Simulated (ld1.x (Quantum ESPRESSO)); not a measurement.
**Pseudopotential generation for Tm: TM, PBE**

Aim: build the potential from the settings below, then test how well it stands in for the atom: other configurations, scattering, ghost states and the plane-wave cutoff that it needs.

Program: ld1.x (Quantum ESPRESSO) 7.5. Reference atom: PBE, scalar-relativistic, spherical and spin-unpolarised. All values are calculated.

## (1) Starting point

The settings as typed:

```
element                 : thulium (Tm, Z = 69)
type                    : norm-conserving Troullier–Martins (Kleinman–Bylander form)
frozen core             : [Xe]
valence charge          : 15
reference configuration : 4f13 5d0 6s0 6p0 (charge +2)
partial waves           : 6p (bound, empty): rc 2.70 bohr; 5d (bound, empty): rc 2.40 bohr; 4f (bound): rc 1.10 bohr; 6s (bound, empty): rc 2.15 bohr
local potential         : the s channel
core correction         : not asked for
```

The nodes and maxima of the atom's own shells, from an earlier all-electron run, set the scale for the radii.

All-electron outer shells of the reference configuration (PBE, scalar-relativistic, ld1.x):

```tsv
shell	level (eV)	outermost node (bohr)	outermost maximum (bohr)
5s	-68.01	0.59	1.10
5p	-41.46	0.63	1.26
4f	-17.55	–	0.50
6s	-15.07	1.47	2.94
5d	-13.43	0.72	1.87
6p	-10.37	1.77	3.64
```

## (2) The generation run

The input, Tm.in:

```
 &input
   title='Tm', zed=69., rel=1, dft='PBE', iswitch=3,
   config='[Xe] 4f13 5d0 6s0 6p0',
   nld=4, rlderiv=2.95, eminld=-3.0, emaxld=5.0, deld=0.02
 /
 &inputp
   pseudotype=2, tm=.true., lloc=0,
   nlcc=.false.,
   file_pseudopw='Tm.UPF', file_wfcaegen='ae.wfc', file_wfcncgen='nc.wfc', file_beta='beta', file_chi='chi'
 /
4
6P  2  1   0.00   0.00  2.70  2.70  0.0
5D  3  2   0.00   0.00  2.40  2.40  0.0
4F  4  3  13.00   0.00  1.10  1.10  0.0
6S  1  0   0.00   0.00  2.15  2.15  0.0
 &test
   configts(1)='4f13 5d0 6s0 6p0'
 /
```

On the command line:

```
$ ld1.x < Tm.in > Tm.out
```

Output in Tm.out (without the banner and most projector matrices):

```text
     Program LD1 v.7.5
     --------------------------- All-electron run ----------------------------

     Tm
     scalar relativistic calculation

     atomic number is 69.00
     dft =PBE   lsd =0 sic =0 latt =0  beta=0.20 tr2=1.0E-14
     Exchange-correlation= PBE
                           (   1   4   3   4   0   0   0)
     mesh =1269 r(mesh) = 101.07810 a.u. xmin = -7.00 dx = 0.01250
     1 Ry =  13.60569312 eV, c = 137.03599908

     n l     nl                  e(Ry)          e(Ha)          e(eV)
     1 0     1S 1( 2.00)     -4358.9405     -2179.4703    -59306.4073
     2 0     2S 1( 2.00)      -736.2955      -368.1477    -10017.8103
     2 1     2P 1( 6.00)      -650.1630      -325.0815     -8845.9188
     3 0     3S 1( 2.00)      -166.2954       -83.1477     -2262.5636
     3 1     3P 1( 6.00)      -140.2184       -70.1092     -1907.7681
     4 0     4S 1( 2.00)       -33.6083       -16.8042      -457.2644
     4 1     4P 1( 6.00)       -25.0427       -12.5214      -340.7234
     3 2     3D 1(10.00)      -108.0494       -54.0247     -1470.0873
     5 0     5S 1( 2.00)        -4.9984        -2.4992       -68.0069
     5 1     5P 1( 6.00)        -3.0474        -1.5237       -41.4614
     4 2     4D 1(10.00)       -13.6738        -6.8369      -186.0421
     4 3     4F 1(13.00)        -1.2902        -0.6451       -17.5541
     5 2     5D 1( 0.00)        -0.9872        -0.4936       -13.4312
     6 0     6S 1( 0.00)        -1.1075        -0.5538       -15.0684
     6 1     6P 1( 0.00)        -0.7624        -0.3812       -10.3735

     final scf error:  7.9E-15 reached in  35 iterations

     Etot =  -27133.583487 Ry,  -13566.791744 Ha, -369171.210254 eV

     Ekin =   29496.611011 Ry,   14748.305505 Ha,  401321.837583 eV
     Encl =  -66624.344835 Ry,  -33312.172418 Ha, -906470.390352 eV
     Eh   =   10563.839660 Ry,    5281.919830 Ha,  143728.360615 eV
     Exc  =    -569.689323 Ry,    -284.844661 Ha,   -7751.018100 eV

     normalization and overlap integrals

     s(1S/1S) =  1.000000  <r> =   0.0200  <r2> =    0.0005  r(max) =   0.0126
     s(2S/2S) =  1.000000  <r> =   0.0849  <r2> =    0.0085  r(max) =   0.0718
     s(2P/2P) =  1.000000  <r> =   0.0754  <r2> =    0.0069  r(max) =   0.0588
     s(3S/3S) =  1.000000  <r> =   0.2209  <r2> =    0.0558  r(max) =   0.2026
     s(3P/3P) =  1.000000  <r> =   0.2203  <r2> =    0.0562  r(max) =   0.2001
     s(4S/4S) =  1.000000  <r> =   0.4978  <r2> =    0.2798  r(max) =   0.4623
     s(4P/4P) =  1.000000  <r> =   0.5285  <r2> =    0.3179  r(max) =   0.4860
     s(3D/3D) =  1.000000  <r> =   0.1999  <r2> =    0.0469  r(max) =   0.1638
     s(5S/5S) =  1.000000  <r> =   1.2293  <r2> =    1.7028  r(max) =   1.0952
     s(5P/5P) =  1.000000  <r> =   1.4625  <r2> =    2.4355  r(max) =   1.2566
     s(4D/4D) =  1.000000  <r> =   0.5718  <r2> =    0.3798  r(max) =   0.4983
     s(4F/4F) =  1.000000  <r> =   0.7995  <r2> =    0.8750  r(max) =   0.4983
     s(5D/5D) =  1.000000  <r> =   2.4329  <r2> =    6.9864  r(max) =   1.8746
     s(6S/6S) =  1.000000  <r> =   3.2641  <r2> =   11.9114  r(max) =   2.9400
     s(6P/6P) =  1.000000  <r> =   4.0560  <r2> =   18.4404  r(max) =   3.6360

     ------------------------ End of All-electron run ------------------------

     --------------------- Generating NC pseudopotential ---------------------

      Generating local pot.: lloc=0, matching radius rcloc =   2.1500

      Wfc   6P  rcut= 2.694  Using Troullier-Martins method

      Wfc   5D  rcut= 2.377  Using Troullier-Martins method

      Wfc   4F  rcut= 1.095  Using Troullier-Martins method

     ------------------- End of pseudopotential generation -------------------

     [... the all-electron block is printed once more ...]


     Computing logarithmic derivative in   2.95844
     Computing logarithmic derivative in   2.95844
     Computing the partial wave expansion
       no projector for channel:   0
     R is outside the sphere for l=    1 j= 0.00
     R is outside the sphere for l=    2 j= 0.00
     R is outside the sphere for l=    3 j= 0.00

     ---------------------- Testing the pseudopotential ----------------------

     Tm
     scalar relativistic calculation

     atomic number is 69.00   valence charge is 15.00
     dft =PBE   lsd =0 sic =0 latt =0  beta=0.20 tr2=1.0E-14
     mesh =1269 r(mesh) = 101.07810 xmin = -7.00 dx = 0.01250

     n l     nl             e AE (Ry)        e PS (Ry)    De AE-PS (Ry)
     4 3     4F   1(13.00)       -1.29020       -1.29018       -0.00002
     3 2     5D   1( 0.00)       -0.98717       -0.98717       -0.00000
     1 0     6S   1( 0.00)       -1.10751       -1.10751       -0.00000
     2 1     6P   1( 0.00)       -0.76244       -0.76244       -0.00000

     eps = 2.2E-15  iter =  9

     Etot =  -27133.583487 Ry,  -13566.791744 Ha, -369171.210254 eV
     Etotps =  -200.799847 Ry,    -100.399923 Ha,   -2732.021094 eV

     Ekin =     489.890931 Ry,     244.945465 Ha,    6665.305671 eV
     Encl =    -395.150729 Ry,    -197.575365 Ha,   -5376.299561 eV
     Ehrt =     192.108864 Ry,      96.054432 Ha,    2613.774252 eV
     Ecxc =     -27.226533 Ry,     -13.613267 Ha,    -370.435854 eV
     Epseu=    -460.422379 Ry,    -230.211190 Ha,   -6264.365601 eV

     ---------------------- End of pseudopotential test ----------------------
```

Run time: 2.7 s. Hardware: 1 thread of Neoverse-V1, shared host. (Generation and the later configuration tests together.)

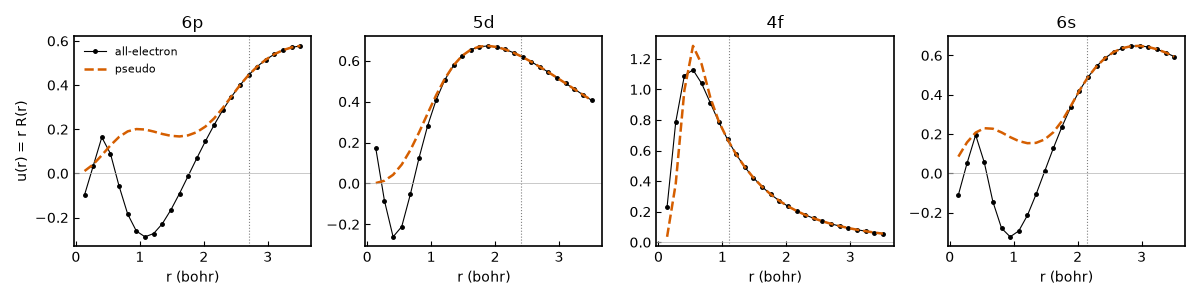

Bound waves of the atom and their pseudo partners (6p, 5d, 4f, 6s), with the matching radii dotted. The curves join 26 sampled radii, too few to resolve the innermost nodes.

(Part 1 of 2 ends here.)
